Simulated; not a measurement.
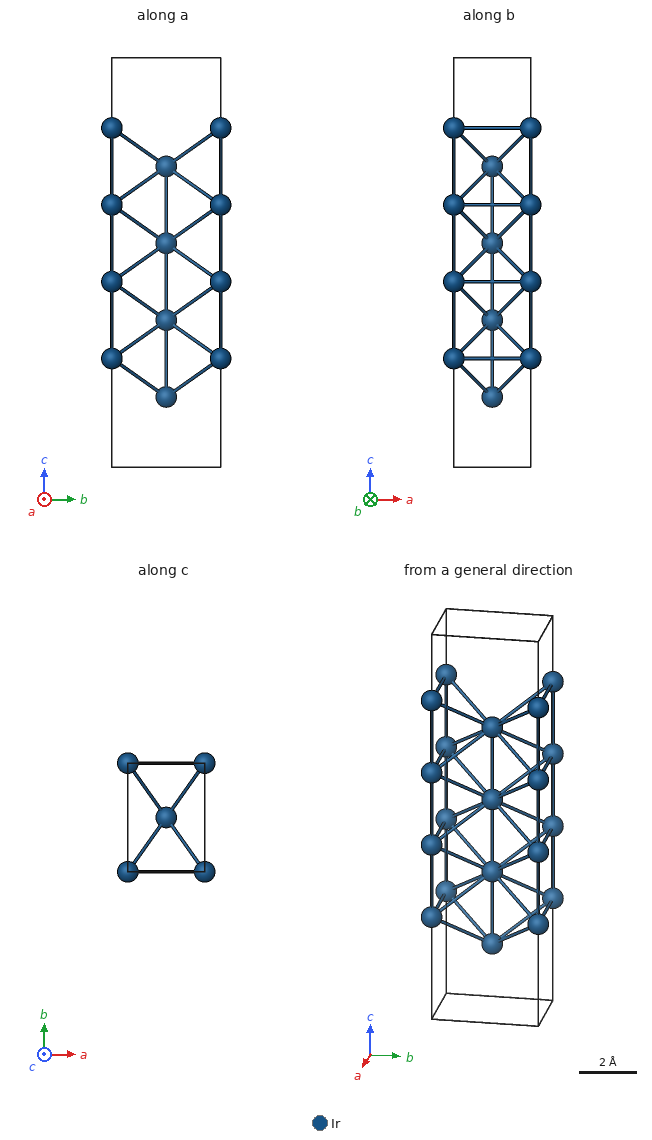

The image is a ball-and-stick drawing of a crystal, viewed along the a axis, along the b axis, along the c axis and from a general direction. One conventional unit cell is outlined, and atoms on its boundary appear in each equivalent place.

Cell parameters: a = 2.737 Å, b = 3.871 Å, c = 14.579 Å, α = 90.00°, β = 90.00°, γ = 90.00°.

Determine the atoms per cell.

Answer. 8 (iridium), counting shared atoms by their share.

Which space group does it belong to?

Answer. Pmmn (No. 59), with Ir on 2a, Ir on 2a, Ir on 2a and Ir on 2a.

How do the bonded atoms link up through the crystal?

Answer. The contacts within bonding distance build Ir layers parallel to (001).

The structure comes from the standard structure of this element; a slab was cut from it. Earlier steps of the study, as a rule a relaxation of our own, may have changed the cell and positions, so they can lie some per cent off the listed ones. It went into a calculation with the program.

At this level of theory the run's own cell isn't at rest (forces up to 1.5 eV/Å), so its distances can differ from those at equilibrium, the more so the softer the solid.

Cost: the PBE single point behind this (8 atoms in its input) needed 6.1 s of wall time on 4 threads of Arm Neoverse V1, with a peak memory of 0.74 GiB. The command was `dft run input.yaml --threads 4 --pin off --max-ram 9216MiB --backend cpu --events-out ev --progress --plain --runs-dir out`. The host was shared with other jobs. The program was a development build.
